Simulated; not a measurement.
**Single-point calculation, with input and output: C3H9Ga**

System: C3H9Ga, multiplicity 3, SMILES C[Ga](C)C.
Method: wB97X/def2-SVP, UKS.

The run did not end well. The geometry is that of the parent species in another charge or spin state. The geometry comes from this level: PBE0-D4/def2-TZVP.

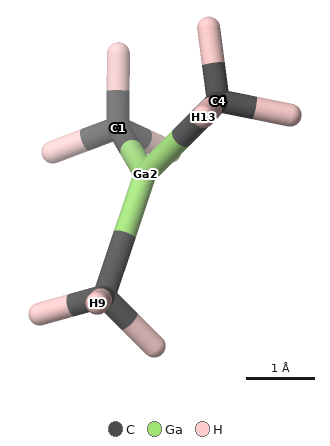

*The structure (stick view, seen at a tilt; atoms are numbered from 1 in the order of the input). Sticks mark near contacts.*

## Input file
```yaml
crystal:
  periodic: [false, false, false]
  atoms:
    - symbol: C
      position_ang: [-0.386610, 1.662740, -0.990030]
    - symbol: Ga
      position_ang: [0.030950, -0.015220, -0.033330]
    - symbol: C
      position_ang: [1.404300, -0.017040, 1.387570]
    - symbol: C
      position_ang: [-0.984810, -1.662120, -0.433110]
    - symbol: H
      position_ang: [0.495980, 2.295540, -1.105570]
    - symbol: H
      position_ang: [-1.118900, 2.235600, -0.410630]
    - symbol: H
      position_ang: [-0.822360, 1.479540, -1.974110]
    - symbol: H
      position_ang: [2.207150, 0.693340, 1.179140]
    - symbol: H
      position_ang: [1.838150, -1.007150, 1.540450]
    - symbol: H
      position_ang: [0.944020, 0.286540, 2.334210]
    - symbol: H
      position_ang: [-1.317660, -1.695390, -1.472580]
    - symbol: H
      position_ang: [-1.882270, -1.692900, 0.194460]
    - symbol: H
      position_ang: [-0.407960, -2.563490, -0.216480]
basis:
  gaussian:
    orbitals: def2-SVP
magnetization:
  spin_polarized: true
  initial_magnetization: 2
hamiltonian:
  xc: {name: wB97X}
accuracy: high
output: {orbitals: {seedname: orbitals}}
```

Hardware: 1 thread of Intel Xeon @ 2.50GHz (Skylake/Cascade Lake), 256 GiB of memory available, shared host.

Launch command:
```bash
dft run input.yaml --threads 1 --pin off --max-ram 3480MiB --events-out events.jsonl --progress --plain --runs-dir runs
```

## The program's output
```
Functional definition: wB97X
  name "wB97X"
  parameter omega = 0.3/bohr
  parameter cx = 0.157706
  parameter cx1 = 0.726479
  parameter cx2 = 1.04760
  parameter cx3 = -5.70635
  parameter cx4 = 13.2794
  parameter css1 = -4.33879
  parameter css2 = 18.2308
  parameter css3 = -31.7430
  parameter css4 = 17.2901
  parameter cos1 = 2.37031
  parameter cos2 = -11.3995
  parameter cos3 = 6.58405
  parameter cos4 = -3.78132
  exchange = spin_sum(e_x_unif_sr(omega)*poly(b97_u_x, 1 - cx, cx1, cx2, cx3, cx4)) + cx*exact_x_sr(omega)
      + exact_x_lr(omega)
  correlation = spin_sum(e_c_pw_same_spin*poly(b97_u_same, 1, css1, css2, css3, css4))
      + integral(e_c_pw_opposite_spin*poly(b97_u_opposite, 1, cos1, cos2, cos3, cos4))
2831 factors; integrals over basis functions are off by at most 1.0e-8 eV
475 factors; integrals over basis functions are off by at most 2.5e-9 eV
mean field evaluation 1: about -55614.5937 eV, gradient 3.4e1 eV
mean field evaluation 2: about -55617.2719 eV, gradient 2.7e1 eV
mean field evaluation 4: about -55620.4241 eV, gradient 2.0e0 eV
mean field evaluation 8: about -55620.0966 eV, gradient 1.9e0 eV
mean field evaluation 16: about -55621.9733 eV, gradient 5.3e-1 eV
mean field evaluation 32: about -55621.9662 eV, gradient 3.5e-1 eV
```

## Outcome

- outcome: stopped at the time limit
- wall time: 7.8 min
- peak memory: 1.4 GiB

## What went wrong

The run was cut off by its time limit, so the output is incomplete.
